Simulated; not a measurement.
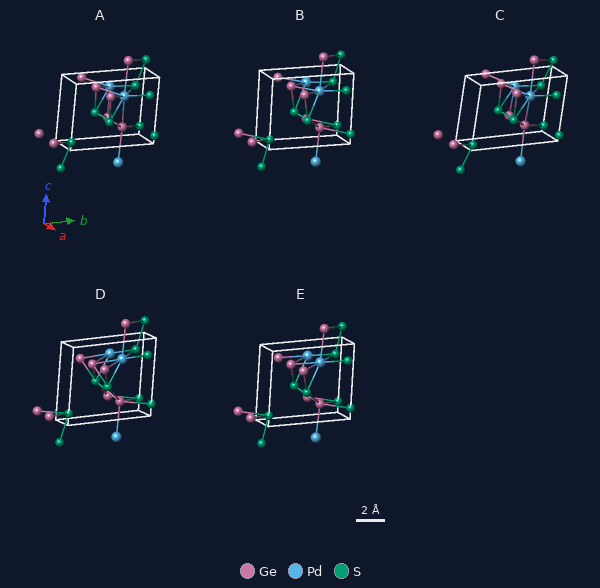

5 geometries from one relaxation of a crystal of Ge₂PdS₃ (built on the Ca2ZnGa3-8 type type), in shuffled order. A ball-and-stick model of the cell of the calculation, reduced to other axes, seen slightly off an axis. Lengths and directions refer to the drawn axes.

Case: shaken.

All numbers below come from DFT, PBEsol, plane waves, PAW. Settings: plane-wave cutoff 420 eV; k-point mesh 6 × 6 × 4; occupations fermi dirac; smearing width 0.05 eV; no spin polarisation; cell and atoms relaxed; force threshold 0.01 eV/Å; at most 120 steps.

Put them in the order of the run, from the start to the converged end.

Answer. D, E, B, A, C. They are steps 0, 7, 11, 14, 27, at +110 meV per atom, +48.0 meV per atom, +29.2 meV per atom, +8.4 meV per atom relative to the last. The largest move relative to the cell is that of a Ge atom, 0.94 Å roughly along [−3 1 3]. By element the largest moves are Ge 0.94 Å, S 0.55 Å, Pd 0.44 Å. The volume changes by −3.8 %, with a 3.570 → 4.004 Å (+12.1 %), b 6.055 → 6.364 Å (+5.1 %), c 6.124 → 5.148 Å (−15.9 %), α 78.6° → 73.8°, β 74.1° → 77.1°, γ 72.9° → 68.5°. Some distances before and after: Ge–S 2.434 → 3.705 Å, Ge–Pd 3.755 → 2.638 Å, Ge–S 2.667 → 3.128 Å, Pd–S 2.323 → 2.552 Å. Bond angles that change, for instance: Ge–Pd–S 60.7° → 94.8°, S–Pd–S 119.9° → 146.1°, Ge–Pd–Ge 106.7° → 80.9°. The space group stays P1 (No. 1). After 23 accepted moves (27 points after the start) the energy has fallen by 110 meV per atom. The largest force component goes from 1.4 to 0.0044 eV/Å. Pressure: 2.64 GPa at the start and 0.00 GPa at the end. The line search rejected the trial steps at points 13, 18 of the run, counted from 0. At 2 points the geometry stayed and the basis and grid were re-selected for the new cell (energy shift of 1.6 meV per atom at most each time).

Run time: the PBEsol relaxation behind this (6 atoms in its input) took 6.4 min of wall time on 2 threads of Arm Neoverse V2, with a peak memory of 0.54 GiB. Launch command: `dft run input.yaml --threads 2 --pin off --max-ram 2211MiB --backend cpu --events-out ev --progress --plain --runs-dir out`. The host was shared, so the time is rough. The program was a development build.
